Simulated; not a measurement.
# Relaxation around Cr on the Li site in LiCl

Cr on the Li site in LiCl, a crystal with space group Fm3̄m: charge state +2, in a supercell of 64 atoms whose total spin moment was set to 1 μB. The atoms were relaxed with PBE+U.

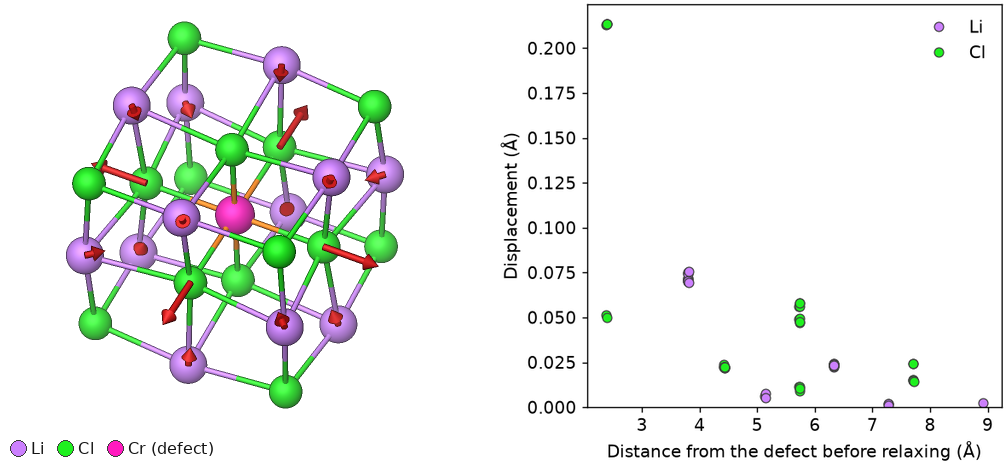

Left: the surroundings of the defect before relaxing, with arrows 7 times as long as the displacements. Right: how far each other atom moves.

The nearest neighbours of the Cr atom are six Cl. Their distance from it grows from 2.38 to 2.54 Å on average. They don't all do so alike: afterwards they lie between 2.44 and 2.60 Å away. The largest displacement of another atom is 0.21 Å; beyond 5.1 Å, half the shortest distance between a defect and its periodic image, no atom moves by more than 0.06 Å.

Measured cost: 98 s on 4 threads of Arm Neoverse V1, shared host (relaxation of atoms, from a saved state, PBE+U, spin-polarised, Li31CrCl32, 64 atoms, charge +2, k-mesh 1×1×1, cutoff 420 eV). The earlier runs whose files it reads are not counted.
